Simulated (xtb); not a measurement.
# [MoS3O]2− ([MoOS3]2-) at GFN2-xTB

We compute an optimisation with harmonic vibrations of [MoS3O]2− ([MoOS3]2-). 

The calculation is run with xtb 6.7.1.

4 further runs of the same task are left out: 4 set aside as unsound or not needed.

**1. The structure to begin with**

[MoS3O]2− has 5 atoms, charge -2, and is taken as a singlet. SMILES: `[O]=[Mo-2](=[S])(=[S])=[S]`. Geometry: a GFN2-xTB relaxation, a rough one for these elements and not checked as a minimum. The run starts from this shape.

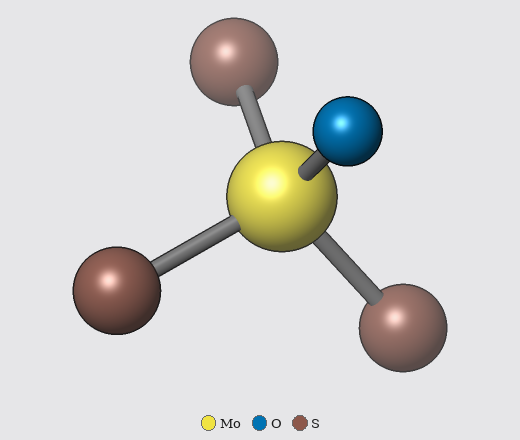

The structure, seen from a chosen angle (molybdenum yellow, oxygen blue, sulfur brown).

**2. An optimisation with harmonic vibrations at GFN2-xTB**

geo.gen

```
5 C
 Mo O S
   1  1      0.00064000     -0.00139000      0.13394000
   2  2      0.00893000     -0.01507000      1.81065000
   3  3      2.04693000      0.01002000     -0.65781000
   4  3     -1.03243000      1.77851000     -0.62727000
   5  3     -1.02407000     -1.77208000     -0.65951000
```

On the command line:

```bash
$ xtb geo.gen --gfn 2 --json --chrg -2 --ohess normal --parallel 1 > xtb.out
```

Standard output:

```text
* xtb version 6.7.1
[...]
          :  # basis functions                  44          :
[...]
          :  # electrons                        32          :
[...]
          :  Hamiltonian                  GFN2-xTB          :
[...]
          :  net charge                         -2          :
          :  unpaired electrons                  0          :
[...]
   *** convergence criteria satisfied after 15 iterations ***
[...]
   *** GEOMETRY OPTIMIZATION CONVERGED AFTER 5 ITERATIONS ***
[...]
   *** convergence criteria satisfied after 3 iterations ***
[...]
         ::                     SUMMARY                     ::
         :::::::::::::::::::::::::::::::::::::::::::::::::::::
         :: total energy             -16.427558555559 Eh    ::
         :: gradient norm              0.000254212785 Eh/a0 ::
         :: HOMO-LUMO gap              2.586377548733 eV    ::
         ::.................................................::
         :: SCC energy               -16.481588384019 Eh    ::
         :: -> isotropic ES            0.439075778035 Eh    ::
         :: -> anisotropic ES         -0.026430586684 Eh    ::
         :: -> anisotropic XC         -0.001087909577 Eh    ::
         :: -> dispersion             -0.008283140855 Eh    ::
         :: repulsion energy           0.054029828460 Eh    ::
         :: add. restraining           0.000000000000 Eh    ::
         :: total charge              -2.000000000000 e     ::
         :::::::::::::::::::::::::::::::::::::::::::::::::::::
[...]
        16        2.0000           -0.0626053              -1.7036 (HOMO)
        17                          0.0324424               0.8828 (LUMO)
[...]
     #   Z          covCN         q      C6AA      α(0)
     1  42          3.558     0.735   358.182    45.533
     2   8          0.804    -0.615    26.516     6.903
     3  16          0.919    -0.707   171.935    22.178
     4  16          0.919    -0.707   171.931    22.178
     5  16          0.919    -0.707   171.937    22.179
[...]
     #   Z sym  total        # sym  WBO       # sym  WBO       # sym  WBO
 ---------------------------------------------------------------------------
     1  42      7.089 --     2      1.932     4      1.719     3      1.719
                             5      1.719
     2   8      2.226 --     1      1.932
     3  16      2.060 --     1      1.719     4      0.122     5      0.122
     4  16      2.060 --     1      1.719     3      0.122     5      0.122
     5  16      2.060 --     1      1.719     4      0.122     3      0.122
 ---------------------------------------------------------------------------
[...]
molecular dipole:
                 x           y           z       tot (Debye)
 q only:        0.003      -0.006       0.643
   full:        0.006      -0.011       1.139       2.896
molecular quadrupole (traceless):
[...]
 projected vibrational frequencies (cm⁻¹)
eigval :       -0.00    -0.00     0.00     0.00     0.00     0.00
eigval :      132.03   132.11   150.68   207.62   207.62   403.34
eigval :      442.74   442.86   809.38
 reduced masses (amu)
    1:     33.84    2:     29.22    3:     41.41    4:     35.47    5:     32.17    6:     33.52
    7:     32.56    8:     32.55    9:     37.94   10:     19.83   11:     19.83   12:     33.07
Molecule has the following symmetry elements: (C3) 3*(sigma)
It seems to be the C3v point group
[...]
         ::                  THERMODYNAMIC                  ::
         :::::::::::::::::::::::::::::::::::::::::::::::::::::
         :: total free energy         -16.453025453083 Eh   ::
         ::.................................................::
         :: total energy              -16.427558555559 Eh   ::
         :: zero point energy           0.006671324789 Eh   ::
         :: G(RRHO) w/o ZPVE           -0.032138222312 Eh   ::
         :: G(RRHO) contrib.           -0.025466897523 Eh   ::
         :::::::::::::::::::::::::::::::::::::::::::::::::::::
[...]
          | TOTAL ENERGY              -16.427558555559 Eh   |
          | TOTAL ENTHALPY            -16.413098598061 Eh   |
          | TOTAL FREE ENERGY         -16.453025453083 Eh   |
          | GRADIENT NORM               0.000254222870 Eh/α |
[...]
```

Standard error:

```text
normal termination of xtb
```

Wall time 0.18 s (1 thread of Arm Neoverse V2, shared host).

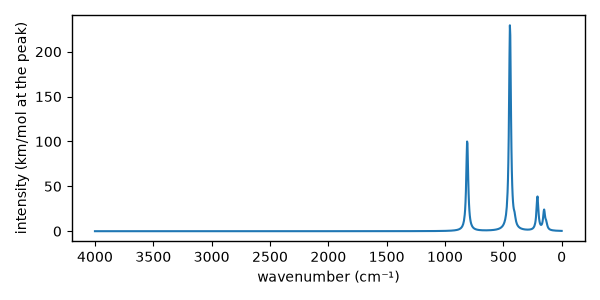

Harmonic infrared spectrum, unscaled, lines broadened by 10 cm⁻¹.

**3. What came out**

At GFN2-xTB:

| quantity | value |
| --- | --- |
| total energy at the end | -16.42756 Eh |
| HOMO energy | -1.70 eV |
| LUMO energy | 0.88 eV |
| HOMO–LUMO gap | 2.59 eV |
| dispersion energy | -21.75 kJ/mol |
| mean polarisability (D4 model) | 119.0 bohr³ |
| lowest harmonic wavenumber | 132 cm⁻¹ |
| highest harmonic wavenumber | 809 cm⁻¹ |
| zero-point energy | 17.5 kJ/mol |

**Reading.** At the final geometry: Bond lengths: Mo1–O2 1.675 Å, Mo1–S3 2.217 Å, Mo1–S4 2.217 Å, Mo1–S5 2.217 Å. Angles: O2–Mo1–S3 110.1°, O2–Mo1–S4 110.0°, O2–Mo1–S5 110.1°, S3–Mo1–S4 108.9°, S3–Mo1–S5 108.9°, S4–Mo1–S5 108.9°. All 9 modes are real, so the shape is a minimum at this level.
